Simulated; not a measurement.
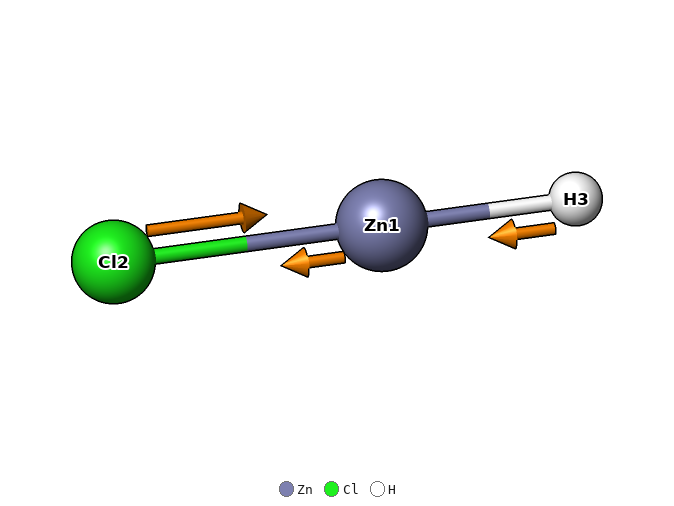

The arrows show one normal mode. Harmonic vibrations computed with RKS PBE0-D4/def2-TZVP at a stationary point of the same level.

**What kind of motion is it?**

Mostly Zn–Cl stretching.

**At what wavenumber does it lie?**

423 cm⁻¹; it is mode 1 of 4 counted from the lowest.

The PBE0-D4/def2-TZVP vibrational analysis behind this (3 atoms in its input) needed 24 s on 4 threads of Intel Xeon at 2.5 GHz. The host was shared, and the program was a development build.
